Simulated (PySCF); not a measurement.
**Run report: C$_{3}$H$_{9}$GaO, excited-state calculation**

C$_{3}$H$_{9}$GaO, computed with TDDFT PBE0/def2-SVPD, vertical, gas phase, core orbitals frozen in the response (PySCF 2.14.0).

The geometry comes from this level: GFN2-xTB.

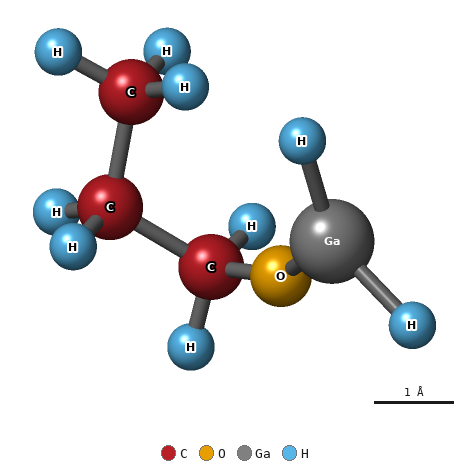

**Figure 1.** The structure (ball-and-stick view, seen at a tilt). Sticks mark near contacts. Bond lengths as drawn: C–C 1.52 to 1.53 Å, C–H 1.09 to 1.10 Å, C–O 1.41 Å, Ga–H 1.54 to 1.56 Å and Ga–O 1.71 Å.

**The input**
```
{"job": {"kind": "uv", "xc": "PBE0", "basis": "def2-SVPD", "nstates": 6, "ntriplets": 2}, "charge": 0, "multiplicity": 1}
C     -1.399943     0.767960    -0.032394
C     -1.022678    -0.705259     0.050300
C      0.141445    -1.056984    -0.876764
O      1.346289    -0.425569    -0.504954
Ga     2.290453     0.768263     0.268159
H     -1.708915     1.027139    -1.043103
H     -0.543111     1.392282     0.240593
H     -2.217788     0.991501     0.648539
H     -0.729179    -0.954002     1.074318
H     -1.878627    -1.324826    -0.224759
H      0.310870    -2.140734    -0.852100
H     -0.107243    -0.767510    -1.905024
H      1.745951     2.050629     0.965759
H      3.771799     0.376636     0.164286
```

The first line tells a small driver script what to run in PySCF; the rest is the geometry in Å.

Launched with:
```bash
OMP_NUM_THREADS=1 python <driver script> task.json out
```

**Output**
```
coarse grid: 50384 points
cycle   1  E = -2118.8156332576  dE = -1.494e-01  |g| = 8.551e-01  |ddm| = 5.230e+00
cycle   2  E = -2118.3360527796  dE =  4.796e-01  |g| = 1.743e+00  |ddm| = 3.761e+00
cycle   3  E = -2118.9364341482  dE = -6.004e-01  |g| = 2.320e-01  |ddm| = 2.616e+00
cycle   4  E = -2118.9462732530  dE = -9.839e-03  |g| = 7.115e-02  |ddm| = 3.572e-01
cycle   5  E = -2118.9470176321  dE = -7.444e-04  |g| = 1.050e-02  |ddm| = 1.143e-01
cycle   6  E = -2118.9470374888  dE = -1.986e-05  |g| = 4.307e-03  |ddm| = 2.789e-02
cycle   7  E = -2118.9470414538  dE = -3.965e-06  |g| = 5.080e-04  |ddm| = 6.065e-03
final grid: 106472 points
cycle   8  E = -2118.9470759903  dE = -7.063e-08  |g| = 5.680e-04  |ddm| = 8.764e-03
cycle   9  E = -2118.9470759404  dE =  4.987e-08  |g| = 7.388e-04  |ddm| = 1.907e-03
cycle  10  E = -2118.9470760670  dE = -1.266e-07  |g| = 1.246e-04  |ddm| = 1.037e-03
cycle  11  E = -2118.9470760699  dE = -2.881e-09  |g| = 1.350e-05  |ddm| = 1.618e-04
cycle  12  E = -2118.9470760699  dE = -3.865e-11  |g| = 3.780e-06  |ddm| = 2.856e-05
```

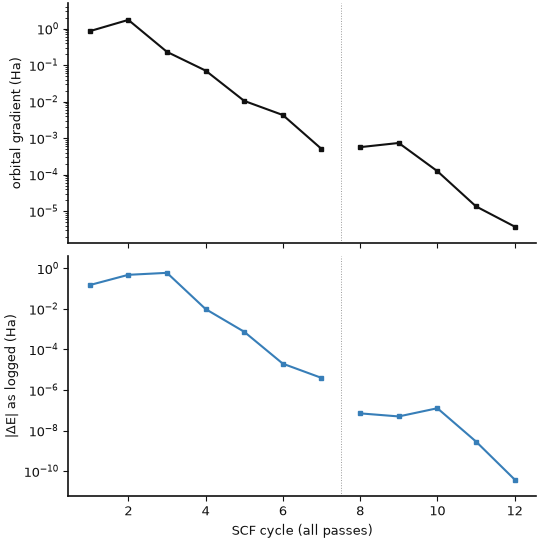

**Figure 2.** Convergence of the self-consistent field: orbital gradient and size of the energy change against the SCF cycle. The dotted line marks the change from a coarse to the final integration grid. The first 7 cycles use a coarse grid, the final grid takes over at cycle 8, and the field converges after 12 cycles in all.

```
converged SCF energy = -2118.9470760699

Static polarisability (au): isotropic 70.621, principal 57.950 71.982 81.930

Singlet excitations
state   eV       nm        f      main configurations
  1   4.9737    249.3   0.00022   H->L 0.99
  2   6.0416    205.2   0.08781   H-1->L 0.95
  3   6.4041    193.6   0.00167   H-2->L 0.97
  4   6.8116    182.0   0.01459   H->L+1 0.60, H->L+2 0.32
  5   7.0539    175.8   0.09440   H->L+2 0.61, H->L+1 0.36
  6   7.2375    171.3   0.01439   H-1->L+2 0.49, H-1->L+1 0.47

Triplet excitations (Tamm-Dancoff, eV): 4.6940 5.1846
```

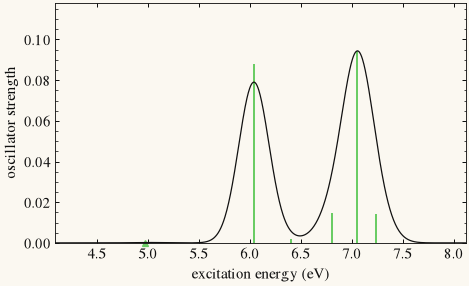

**Figure 3.** Computed excitations as sticks (degenerate states added up, dark ones marked on the axis), with a Gaussian envelope of 0.35 eV full width at half maximum, scaled to the tallest. Of the 6 states the lowest lies at 4.97 eV (f = 0.000); the strongest line is at 7.05 eV, or 176 nm (f = 0.094).

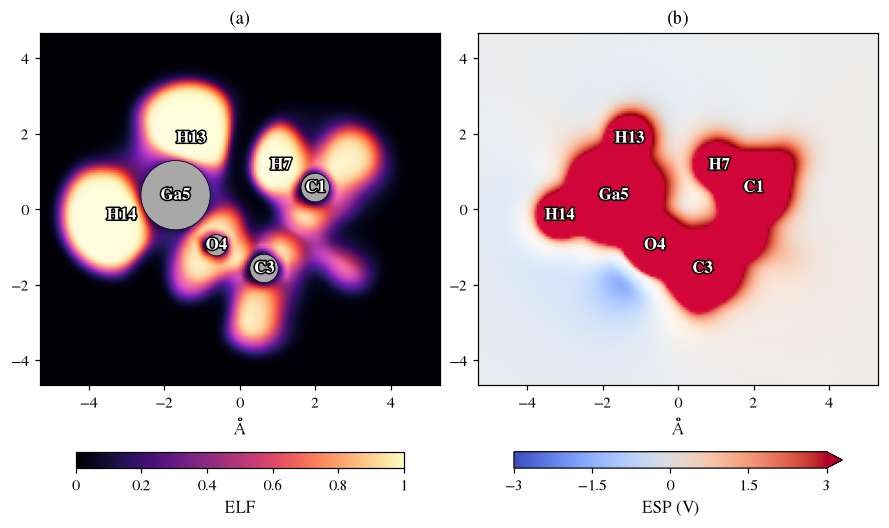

**Figure 4.** (a) ELF; (b) electrostatic potential on the plane of atoms H13, Ga5 and H14. Grey discs, where drawn, cover atomic cores. Atoms in the plane: C, O, Ga and H. Ga–O (1.71 Å): the ELF peaks at about 0.80 in the valence shell of O, 0.5 Å from its nucleus, and is about 0.15 at the midpoint. Ga–H (1.54 Å): the ELF climbs to about 1 towards the hydrogen.

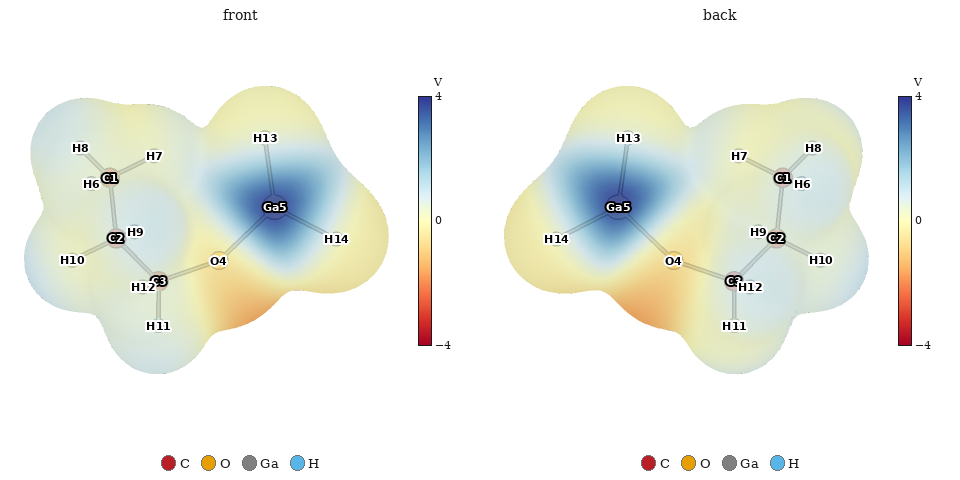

**Figure 5.** The electrostatic potential painted on the density surface at 0.004 e/bohr³, seen face on and from behind; the colour scale runs from red (negative) to blue (positive).

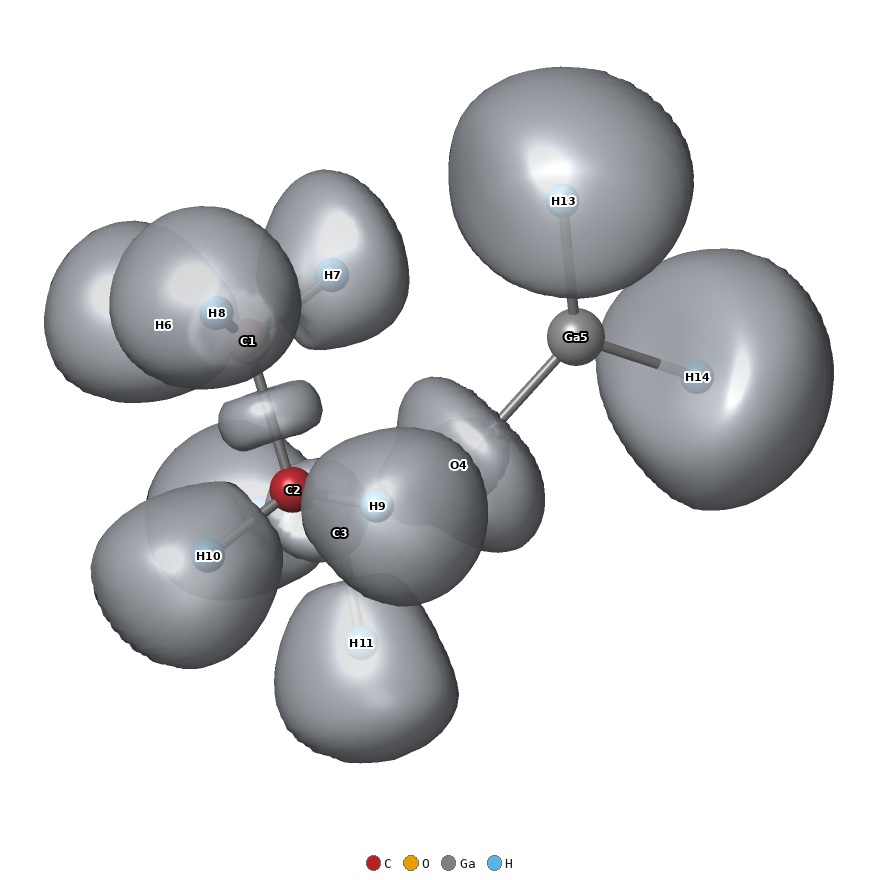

**Figure 6.** Isosurface of the electron localisation function at 0.75 (grey), seen at a tilt. Core shells and regions of very low density are left out. Along the contacts the grid gives the following. C–O (1.41 Å): the ELF peaks at about 0.90 between the atoms, which marks a shared but strongly polarised pair. C–C (1.52 Å): the ELF peaks at about 0.95 between the atoms (a covalent bond).

**Results in brief**

| quantity | value |
| --- | --- |
| outcome | converged |
| total energy | −2118.947076 hartree |
| HOMO | −7.47 eV |
| LUMO | −1.02 eV |
| dipole moment | 1.03 D |
| mean polarisability | 70.62 a.u. |
| lowest singlet excitation | 4.97 eV |
| hardware | 1 CPU thread, shared host |
| wall time | 27 s |
| peak memory | 0.85 GiB |

Spin–orbit coupling is left out, which matters for the heavy atoms.

Hardware used: one thread of Arm Neoverse V2. The machine was shared with other jobs.
